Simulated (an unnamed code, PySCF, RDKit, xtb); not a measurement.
# Which structure has the formula CH2BClF2?

Only the formula CH2BClF2 is given. Aim: find the structure of lowest free energy at 298.15 K, then its properties.

Plan: many cheap relaxations first (GFN2-xTB), then density-functional screening, relaxation at B3LYP-D3(BJ)/def2-SVP, vibrations and a final energy. The numbers are computed, not measured.

8 further runs of the same task are left out: 8 set aside as unsound or not needed.

### Step 1. Drawing up candidates

A program enumerates the bonding patterns with one Lewis structure each (two rings at most, one unusual centre or charged pair), with their diastereomers. O–O, O–halogen and N–halogen bonds and N–N–N chains are not drawn. That gives 10 candidates.

| label | SMILES | spin |
| --- | --- | --- |
| c213 | F[BH-](F)[CH+]Cl | singlet |
| c325 | FB[C@H](F)Cl | singlet |
| c415 | FCB(F)Cl | singlet |
| c451 | F[BH2-][C+](F)Cl | singlet |
| c530 | F[CH+][B@H-](F)Cl | singlet |
| c639 | [CH2+][B-](F)(F)Cl | singlet |
| c779 | FC(F)BCl | singlet |
| c801 | BC(F)(F)Cl | singlet |
| c893 | FB(F)CCl | singlet |
| c942 | F[C+](F)[BH2-]Cl | singlet |

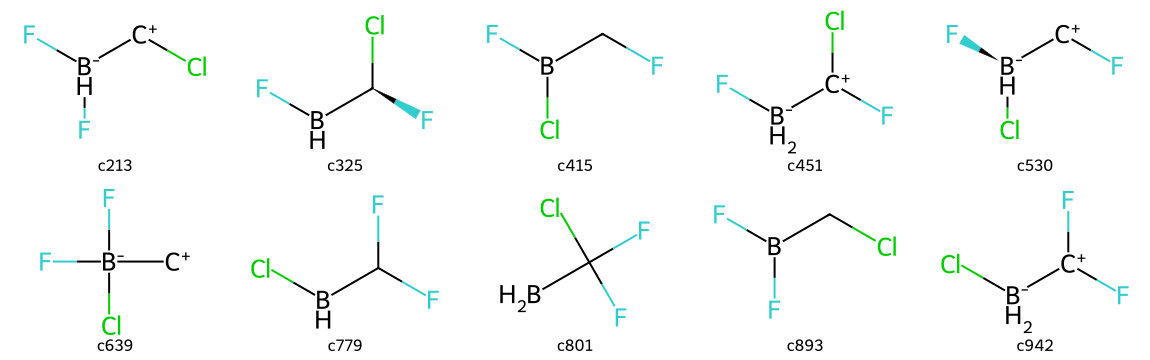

Structural formulas of the candidates.

Candidates are built by distance geometry, with a force field where one applies, in up to four conformers (letters a to d). 6 starts with atoms placed at random are added, to find patterns that the rules miss.

### Step 2. First filter: tight binding

All 24 starts are relaxed the same way. One of them, c213a (enumerated, embedded by distance geometry and UFF), in full:

start.xyz reads:

```xyz
7
c213a
C     -1.511306     0.140219     2.247883
B     -2.195512    -0.268448     3.613980
Cl    -1.179633    -1.062165     1.025451
F     -3.487851    -0.864358     3.359803
F     -1.343109    -1.175918     4.347208
H     -2.325764     0.733656     4.285712
H     -1.282441     1.180965     2.056315
```

On the command line:

```bash
$ xtb start.xyz --gfn 2 --opt
```

The log of the run (excerpt; [...] marks lines left out):

```text
* xtb version 6.7.1
[...]
          :  # basis functions                  28          :
[...]
          :  # electrons                        30          :
[...]
          :  Hamiltonian                  GFN2-xTB          :
[...]
          :  net charge                          0          :
          :  unpaired electrons                  0          :
[...]
   *** convergence criteria satisfied after 29 iterations ***
[...]
   *** GEOMETRY OPTIMIZATION CONVERGED AFTER 30 ITERATIONS ***
[...]
   *** convergence criteria satisfied after 3 iterations ***
[...]
         ::                     SUMMARY                     ::
         :::::::::::::::::::::::::::::::::::::::::::::::::::::
         :: total energy             -18.494669376891 Eh    ::
         :: gradient norm              0.000841792238 Eh/a0 ::
         :: HOMO-LUMO gap              4.486937298872 eV    ::
         ::.................................................::
         :: SCC energy               -18.575970310231 Eh    ::
         :: -> isotropic ES            0.056701232335 Eh    ::
         :: -> anisotropic ES          0.000441221536 Eh    ::
         :: -> anisotropic XC         -0.002477712790 Eh    ::
         :: -> dispersion             -0.003163844948 Eh    ::
         :: repulsion energy           0.081300933340 Eh    ::
         :: add. restraining           0.000000000000 Eh    ::
         :: total charge              -0.000000000000 e     ::
         :::::::::::::::::::::::::::::::::::::::::::::::::::::
[...]
        15        2.0000           -0.4241757             -11.5424 (HOMO)
        16                         -0.2592838              -7.0555 (LUMO)
[...]
          | TOTAL ENERGY              -18.494669376891 Eh   |
          | GRADIENT NORM               0.000841792238 Eh/α |
          | HOMO-LUMO GAP               4.486937298872 eV   |
           -------------------------------------------------
[...]
```

### Step 3. What the search left

24 of the 24 relaxations converged; 8 ended on a minimum already found. 16 distinct structures remain:

| label | start | SMILES after | spin | energy (kcal/mol) | note |
| --- | --- | --- | --- | --- | --- |
| c893a | drawn | FB(F)CCl | singlet | 0.0 |  |
| c893b | drawn | FB(F)CCl | singlet | 0.2 |  |
| c415a | drawn | FCB(F)Cl | singlet | 12.9 |  |
| c530c | drawn | FCB(F)Cl | singlet | 13.7 | bonds changed |
| c451a | drawn | FB[C@H](F)Cl | singlet | 33.9 | bonds changed |
| c451b | drawn and random | FB[C@H](F)Cl | singlet | 35.9 | bonds changed |
| c779b | drawn | FC(F)BCl | singlet | 43.5 |  |
| c779a | drawn | FC(F)BCl | singlet | 45.5 |  |
| c801a | drawn | [F][C]1([F])[BH2][Cl]1 ‡ | singlet | 59.2 | bonds changed |
| c991 | random | [F][B]([F])[CH][ClH] ‡ | singlet | 64.0 |  |
| c451c | drawn | F[BH2-][C+](F)Cl | singlet | 67.1 |  |
| c942b | drawn | F[C+](F)[BH2-]Cl | singlet | 76.6 |  |
| c293 | random | F.F/C=B/Cl | singlet | 87.5 | fell apart |
| c894 | random | [F][C]([F])[BH][ClH] ‡ | singlet | 89.9 |  |
| c728 | random | [B][F].[F][CH2][Cl] ‡ | singlet | 103.5 | fell apart |
| c115 | random | [F].[F][B][C][ClH].[H] ‡ | singlet | 213.9 | fell apart |

‡ marks the bonded skeleton alone, with all bonds drawn single: no Lewis structure was assigned that passes a check against the bond lengths.

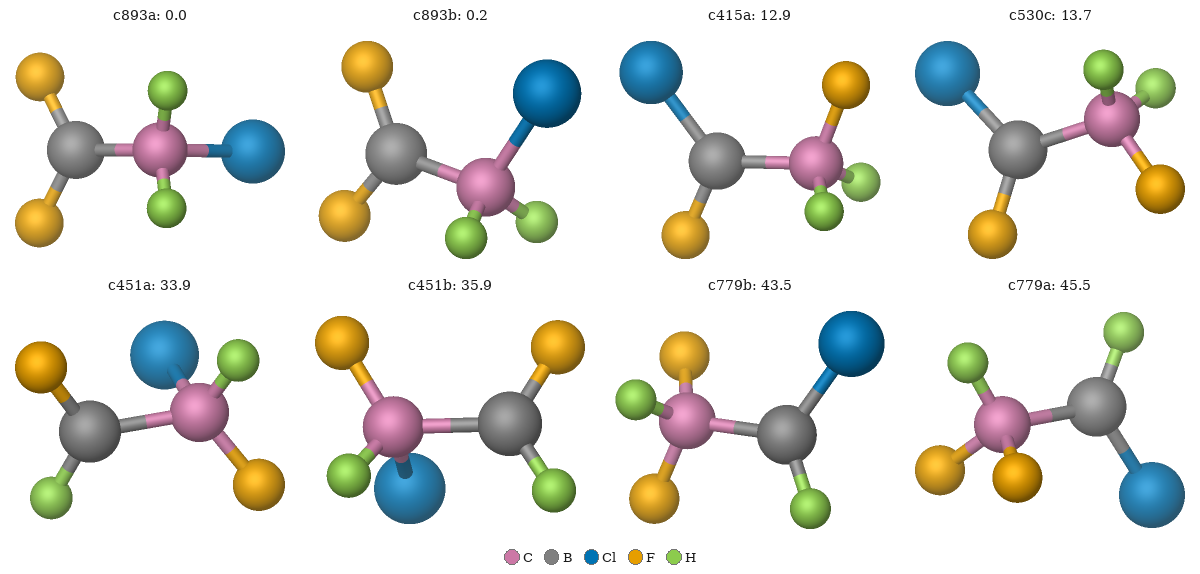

The 8 lowest minima that did not fall apart, with their GFN2-xTB energies in kcal/mol.

### Step 4. Screening with a density functional

A choice of the minima (the low ones first, few conformers of a pattern, up to a cap) and the lowest that fell apart get a single point at r2SCAN-D4/def2-SVP on the tight-binding geometry, and one at HF/STO-3G for comparison. The lowest singlets are also tried as triplets at the same geometry (label ending in t). The first, c893a:

input.yaml reads:

```yaml
crystal:
  periodic: [false, false, false]
  atoms:
    - symbol: C
      position_ang: [-1.733664, 0.179560, 2.436055]
    - symbol: B
      position_ang: [-2.106544, -0.392221, 3.866194]
    - symbol: Cl
      position_ang: [-1.863281, -1.241158, 1.329018]
    - symbol: F
      position_ang: [-3.339442, -0.431823, 4.310814]
    - symbol: F
      position_ang: [-1.213874, -0.920731, 4.669187]
    - symbol: H
      position_ang: [-2.426156, 0.926287, 2.053891]
    - symbol: H
      position_ang: [-0.712518, 0.541991, 2.347490]
basis:
  gaussian: {orbitals: def2-SVP}
hamiltonian: {xc: {name: r2SCAN}, dispersion: d4}
scf: {lower_state_search: off}
```

On the command line:

```bash
$ dft run input.yaml --threads 1 --pin off --max-ram 2610MiB --events-out events.jsonl --progress --plain --runs-dir runs
```

The log of the run (excerpt; [...] marks lines left out):

```text
Warning: RAYON_NUM_THREADS=1 ignored (pool sized by the plan → 1); use --threads N
Functional definition: r2SCAN
  name "r2SCAN"
[...]
919 factors; their error is unknown
[...]
mean field -19692.03769557 eV, -723.6690375698 hartree, gradient 1.2e-6 eV, S^2 0.000000; 0 other end points of the search recorded, 0 dependent functions left out
reference -19692.03770301 eV, -723.6690378430 hartree; 24, 24 occupied and 60, 60 virtual orbitals, 919 factors
Total energy: -19692.06806807 eV, -723.6701537383 hartree
Checks for a lower state left out: stability, starts, cluster_reference, orbital_swaps, neighbouring_geometries, increment
```

Wall time 1 s (1 thread of Intel Xeon 6975P-C (Granite Rapids), shared host).

Relative energies in kcal/mol, each column from its lowest structure that stays in one piece:

| label | SMILES | spin | GFN2-xTB | HF/STO-3G | r2SCAN-D4/def2-SVP |
| --- | --- | --- | --- | --- | --- |
| c893b | FB(F)CCl | singlet | 0.2 | 0.0 | 0.0 |
| c893a | FB(F)CCl | singlet | 0.0 | 0.1 | 0.3 |
| c530c | FCB(F)Cl | singlet | 13.7 | 20.3 | 20.8 |
| c415a | FCB(F)Cl | singlet | 12.9 | 22.4 | 21.2 |
| c293 | F.F/C=B/Cl | singlet | 87.5 | 159.5 | 114.4 |
| c893bt | FB(F)CCl | triplet | – | – | 153.4 |
| c530ct | FCB(F)Cl | triplet | – | – | 162.5 |

### Step 5. Third filter: density-functional geometries

3 candidates are relaxed at B3LYP-D3(BJ)/def2-SVP (chosen among the lowest in one piece). The first, c893b:

input.yaml reads:

```yaml
crystal:
  periodic: [false, false, false]
  atoms:
    - {symbol: C, position_ang: [-2.274499, 0.373427, 2.097762]}
    - {symbol: B, position_ang: [-0.819881, 0.263732, 2.716196]}
    - {symbol: Cl, position_ang: [-3.547785, 0.762987, 3.293754]}
    - {symbol: F, position_ang: [-0.526629, 0.426996, 3.979499]}
    - {symbol: F, position_ang: [0.207799, -0.011927, 1.942438]}
    - {symbol: H, position_ang: [-2.568644, -0.563232, 1.619876]}
    - {symbol: H, position_ang: [-2.316065, 1.149241, 1.330448]}
basis:
  gaussian:
    orbitals: def2-SVP
hamiltonian:
  xc: {name: B3LYP}
  dispersion: d3bj
relax:
  f_tol: 0.003
scf:
  lower_state_search: "off"
```

On the command line:

```bash
$ dft run input.yaml --threads 1 --pin off --max-ram 2610MiB --events-out events.jsonl --progress --plain --runs-dir runs
```

The log of the run (excerpt; [...] marks lines left out):

```text
Warning: RAYON_NUM_THREADS=1 ignored (pool sized by the plan → 1); use --threads N
[...]
Functional definition: B3LYP
  name "B3LYP"
[...]
890 factors; integrals over basis functions are off by at most 4.1e-4 eV
[...]
mean field -19696.71604984 eV, -723.8409639179 hartree, gradient 7.8e-6 eV, S^2 0.000000; 0 other end points of the search recorded, 0 dependent functions left out
[...]
Atom 3 at    -0.552482     0.433538     3.991828 Å, force     0.000199     0.000252    -0.000318 eV/Å
Atom 4 at     0.181160    -0.014746     1.907985 Å, force    -0.001277     0.000277     0.000888 eV/Å
Atom 5 at    -2.539434    -0.572456     1.614559 Å, force    -0.000025     0.000070    -0.000409 eV/Å
Atom 6 at    -2.286560     1.148503     1.324209 Å, force     0.000117     0.000033    -0.000089 eV/Å
Dipole moment:    -0.007542    -0.055829    -0.337848 e Å
Checks for a lower state left out: stability, starts, cluster_reference, orbital_swaps, neighbouring_geometries, increment
```

Run time: 7.8 s. Hardware: 1 thread of Intel Xeon 6975P-C (Granite Rapids), shared host.

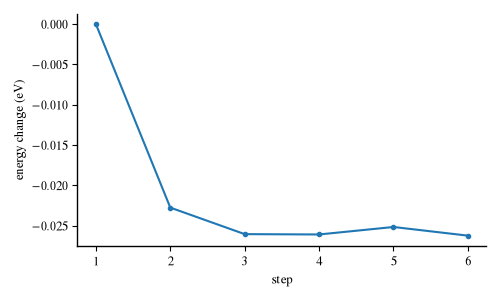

Energy along the run, all evaluated steps.

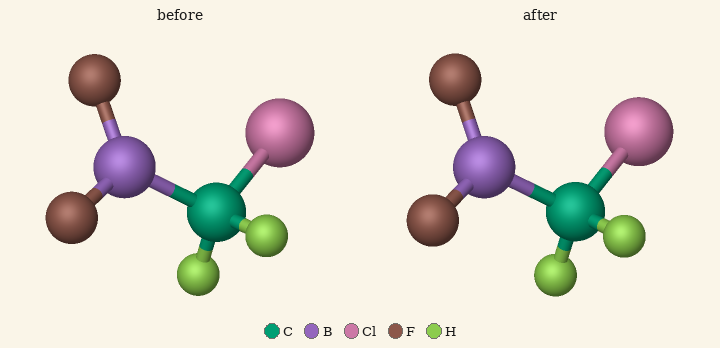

Before and after, at one scale.

After the run. Bond lengths: C1–B2 1.572 Å, C1–Cl3 1.797 Å, B2–F4 1.314 Å, B2–F5 1.324 Å, C1–H6 1.102 Å, C1–H7 1.102 Å. Angles: C1–B2–F4 124.0°, C1–B2–F5 118.6°, F4–B2–F5 117.4°, B2–C1–Cl3 114.1°, B2–C1–H6 109.6°, B2–C1–H7 109.6°, Cl3–C1–H6 108.5°, Cl3–C1–H7 108.5°, H6–C1–H7 106.3°.

### Step 6. After refinement

| label | spin | r2SCAN-D4/def2-SVP (kcal/mol) | B3LYP-D3(BJ)/def2-SVP, relaxed (kcal/mol) | time |
| --- | --- | --- | --- | --- |
| c893a | singlet | 0.3 | 0.0 | 12 s |
| c893b | singlet | 0.0 | 0.1 | 7.8 s |
| c530c | singlet | 20.8 | 20.3 | 12 s |

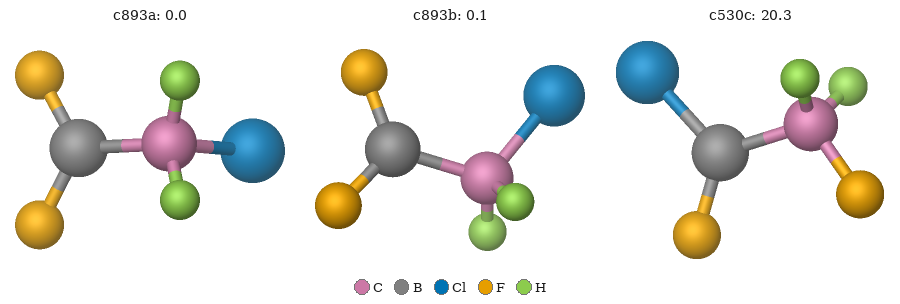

The relaxed structures, with energies at B3LYP-D3(BJ)/def2-SVP in kcal/mol.

### Step 7. Are they minima? Harmonic frequencies

The lowest few in one piece go on as finalists. Harmonic vibrations at B3LYP-D3(BJ)/def2-SVP test each finalist and give the zero-point energy and the thermal terms. The first, c893a:

input.yaml reads:

```yaml
crystal:
  periodic: [false, false, false]
  atoms:
    - {symbol: C, position_ang: [-1.734481, 0.178976, 2.441584]}
    - {symbol: B, position_ang: [-2.106751, -0.403622, 3.853862]}
    - {symbol: Cl, position_ang: [-1.875177, -1.268422, 1.341921]}
    - {symbol: F, position_ang: [-3.355750, -0.421749, 4.280979]}
    - {symbol: F, position_ang: [-1.185216, -0.911685, 4.650981]}
    - {symbol: H, position_ang: [-2.434505, 0.940186, 2.074349]}
    - {symbol: H, position_ang: [-0.703598, 0.548221, 2.368973]}
basis:
  gaussian:
    orbitals: def2-SVP
hamiltonian:
  xc: {name: B3LYP}
  dispersion: d3bj
scf:
  lower_state_search: "off"
phonons: {}
```

On the command line:

```bash
$ dft run input.yaml --threads 1 --pin off --max-ram 2610MiB --events-out events.jsonl --progress --plain --runs-dir runs
```

The log of the run (excerpt; [...] marks lines left out):

```text
Warning: RAYON_NUM_THREADS=1 ignored (pool sized by the plan → 1); use --threads N
[... 2 set-up lines as earlier in the session ...]
[...]
886 factors; integrals over basis functions are off by at most 3.5e-4 eV
[...]
mean field -19696.74239512 eV, -723.8419320890 hartree, gradient 4.7e-6 eV, S^2 0.000000; 0 other end points of the search recorded, 0 dependent functions left out
[...]
Atom 5 at    -2.434505     0.940186     2.074349 Å, force    -0.000079     0.000073     0.000153 eV/Å
Atom 6 at    -0.703598     0.548221     2.368973 Å, force     0.000035    -0.000152    -0.000176 eV/Å
Dipole moment:     0.097773     0.374069    -0.076809 e Å
Vibrations: 52.12 138.06 326.37 485.21 617.56 713.27 806.16 840.22 1087.24 1183.37 1357.44 1452.24 1454.88 3099.17 3173.67 cm⁻¹, zero-point energy 1.040661 eV
Checks for a lower state left out: stability, starts, cluster_reference, orbital_swaps, neighbouring_geometries, increment
```

Run time: 44 s. Hardware: 1 thread of Intel Xeon 6975P-C (Granite Rapids), shared host.

### Step 8. Zero-point energy and free-energy terms

At 298.15 K and 1 atm, ideal gas, rigid rotor and harmonic oscillator:

| label | SMILES | spin | point group | lowest mode (cm⁻¹) | zero-point (kcal/mol) | G − E (kcal/mol) |
| --- | --- | --- | --- | --- | --- | --- |
| c893a | FB(F)CCl | singlet | Cs | 52 | 24.0 | 5.0 |
| c893b | FB(F)CCl | singlet | Cs | 43 | 23.8 | 4.7 |
| c530c | FCB(F)Cl | singlet | Cs | 87 | 23.7 | 5.0 |

### Step 9. Last filter: a higher level

Single points at CCSD(T)/def2-SVP + MP2/def2-TZVPP - MP2/def2-SVP on the refined geometries decide the order.

c893a, CCSD(T)/def2-SVP:

input.yaml, as its differences from that of step 7:

```diff
@@ -13,7 +13,4 @@
     orbitals: def2-SVP
-hamiltonian:
-  xc: {name: B3LYP}
-  dispersion: d3bj
-scf:
-  lower_state_search: "off"
-phonons: {}
+correlation:
+  method: ccsd_t
+  frozen_orbitals: {B: 1, Cl: 5, C: 1, F: 1, H: 0}
```

On the command line:

```bash
$ dft run input.yaml --threads 1 --pin off --max-ram 2610MiB --events-out events.jsonl --progress --plain --runs-dir runs
```

The log of the run (excerpt; [...] marks lines left out):

```text
Warning: RAYON_NUM_THREADS=1 ignored (pool sized by the plan → 1); use --threads N
Functional definition: HF
  name "HF"
[...]
806 factors; integrals over basis functions are off by at most 9.7e-4 eV
[...]
mean field -19643.16222473 eV, -721.8728971452 hartree, gradient 8.1e-6 eV, S^2 0.000000; 0 other end points of the search recorded, 0 dependent functions left out
9 core orbitals not correlated: weight in the atoms' cores, before any rotation towards them, 1.000 or more for the frozen orbitals, at most 0.000 for the correlated occupied ones
reference -19643.16222473 eV, -721.8728971452 hartree; 15, 15 occupied and 60, 60 virtual orbitals, 806 factors
second order -19.51026282 eV of doubles, -0.00000000 eV of singles
cycle   1  -19.87567003 eV  change   -3.7e-1 eV  update   9.6e-2
[...]
cycle   9  -20.38637343 eV  change   -9.3e-6 eV  update   9.7e-6
perturbative correction -0.43420920 eV, -0.0159568939 hartree
Total energy: -19663.98280736 eV, -722.6380394443 hartree
```

Wall time 3.9 s (1 thread of Intel Xeon 6975P-C (Granite Rapids), shared host).

### Step 10. c893a at MP2/def2-TZVPP

input.yaml, as its differences from that of step 9:

```diff
@@ -11,6 +11,3 @@
 basis:
-  gaussian:
-    orbitals: def2-SVP
-correlation:
-  method: ccsd_t
-  frozen_orbitals: {B: 1, Cl: 5, C: 1, F: 1, H: 0}
+  gaussian: {orbitals: def2-TZVPP}
+correlation: {method: mp2, frozen_orbitals: {B: 1, Cl: 5, C: 1, F: 1, H: 0}}
```

On the command line:

```bash
$ dft run input.yaml --threads 1 --pin off --max-ram 2610MiB --events-out events.jsonl --progress --plain --runs-dir runs
```

The log of the run (excerpt; [...] marks lines left out):

```text
Warning: RAYON_NUM_THREADS=1 ignored (pool sized by the plan → 1); use --threads N
[... 2 set-up lines as earlier in the session ...]
[...]
1207 factors; integrals over basis functions are off by at most 1.4e-3 eV
[...]
mean field -19656.29364193 eV, -722.3554678265 hartree, gradient 1.2e-6 eV, S^2 0.000000; 0 other end points of the search recorded, 0 dependent functions left out
9 core orbitals not correlated: weight in the atoms' cores, before any rotation towards them, 1.000 or more for the frozen orbitals, at most 0.000 for the correlated occupied ones
reference -19656.29364193 eV, -722.3554678265 hartree; 15, 15 occupied and 170, 170 virtual orbitals, 1207 factors
second order -25.73585359 eV of doubles, -0.00000000 eV of singles
Total energy: -19682.02949552 eV, -723.3012430017 hartree
```

It took 3.3 s on 1 thread of Intel Xeon 6975P-C (Granite Rapids), shared host.

### Step 11. c893b at CCSD(T)/def2-SVP

input.yaml reads:

```yaml
crystal:
  periodic: [false, false, false]
  atoms:
    - symbol: C
      position_ang: [-2.273173, 0.375508, 2.109489]
    - symbol: B
      position_ang: [-0.827571, 0.265063, 2.717847]
    - symbol: Cl
      position_ang: [-3.547645, 0.765814, 3.314056]
    - symbol: F
      position_ang: [-0.552482, 0.433538, 3.991828]
    - symbol: F
      position_ang: [0.181160, -0.014746, 1.907985]
    - symbol: H
      position_ang: [-2.539434, -0.572456, 1.614559]
    - symbol: H
      position_ang: [-2.286560, 1.148503, 1.324209]
basis:
  gaussian: {orbitals: def2-SVP}
total_charge: 0
correlation: {method: ccsd_t, frozen_orbitals: {B: 1, Cl: 5, C: 1, F: 1, H: 0}}
```

On the command line:

```bash
$ dft run input.yaml --threads 1 --pin off --max-ram 2610MiB --events-out events.jsonl --progress --plain --runs-dir runs
```

The log of the run (excerpt; [...] marks lines left out):

```text
Warning: RAYON_NUM_THREADS=1 ignored (pool sized by the plan → 1); use --threads N
[... 2 set-up lines as earlier in the session ...]
[...]
807 factors; integrals over basis functions are off by at most 9.6e-4 eV
[...]
mean field -19643.17164323 eV, -721.8732432689 hartree, gradient 7.3e-6 eV, S^2 0.000000; 0 other end points of the search recorded, 0 dependent functions left out
9 core orbitals not correlated: weight in the atoms' cores, before any rotation towards them, 1.000 or more for the frozen orbitals, at most 0.000 for the correlated occupied ones
reference -19643.17164323 eV, -721.8732432689 hartree; 15, 15 occupied and 60, 60 virtual orbitals, 807 factors
second order -19.51000434 eV of doubles, -0.00000000 eV of singles
cycle   1  -19.87475676 eV  change   -3.6e-1 eV  update   9.6e-2
[...]
cycle   9  -20.38087124 eV  change   -8.1e-6 eV  update   9.0e-6
perturbative correction -0.42991889 eV, -0.0157992280 hartree
Total energy: -19663.98243337 eV, -722.6380257002 hartree
```

It took 3.9 s on 1 thread of Intel Xeon 6975P-C (Granite Rapids), shared host.

### Step 12. Putting it together

Energies in kcal/mol from c893b; G adds the thermal terms to the CCSD(T)/def2-SVP + MP2/def2-TZVPP - MP2/def2-SVP energy. The columns left of the relaxed level are at the tight-binding geometries.

| label | SMILES | spin | GFN2-xTB | HF/STO-3G | r2SCAN-D4/def2-SVP | B3LYP-D3(BJ)/def2-SVP | HF/def2-SVP | MP2/def2-SVP | CCSD(T)/def2-SVP + MP2/def2-TZVPP - MP2/def2-SVP | G | share at equilibrium | T1 |
| --- | --- | --- | --- | --- | --- | --- | --- | --- | --- | --- | --- | --- |
| c893b | FB(F)CCl | singlet | 0.0 | 0.0 | 0.0 | 0.0 | 0.0 | 0.0 | 0.0 | 0.0 | 64.3 % | 0.012 |
| c893a | FB(F)CCl | singlet | -0.2 | 0.1 | 0.3 | -0.1 | 0.2 | 0.2 | 0.1 | 0.3 | 35.7 % | 0.012 |
| c530c | FCB(F)Cl | singlet | 13.5 | 20.3 | 20.8 | 20.3 | 20.1 | 21.5 | 22.1 | 22.4 | < 0.1 % | 0.012 |

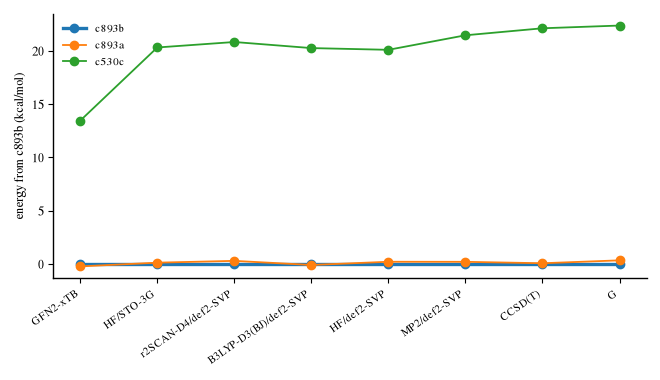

The finalists at each level, measured from c893b.

Lowest found: c893b, `FB(F)CCl`, a singlet of point group Cs. Bond lengths: C1–B2 1.572 Å, C1–Cl3 1.797 Å, B2–F4 1.314 Å, B2–F5 1.324 Å, C1–H6 1.102 Å, C1–H7 1.102 Å. Angles: C1–B2–F4 124.0°, C1–B2–F5 118.6°, F4–B2–F5 117.4°, B2–C1–Cl3 114.1°, B2–C1–H6 109.6°, B2–C1–H7 109.6°, Cl3–C1–H6 108.5°, Cl3–C1–H7 108.5°, H6–C1–H7 106.3°.

```xyz
7

C    -2.2732    0.3755    2.1095
B    -0.8276    0.2651    2.7178
Cl   -3.5476    0.7658    3.3141
F    -0.5525    0.4335    3.9918
F     0.1812   -0.0147    1.9080
H    -2.5394   -0.5725    1.6146
H    -2.2866    1.1485    1.3242
```

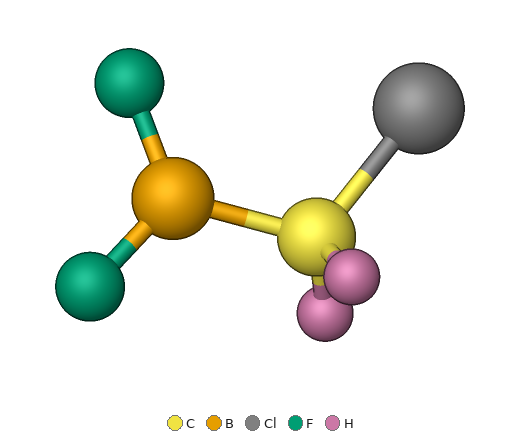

The lowest structure found, seen from a chosen angle (carbon yellow, boron amber, chlorine grey, fluorine teal, hydrogen pink).

[end of part 1 of 2]
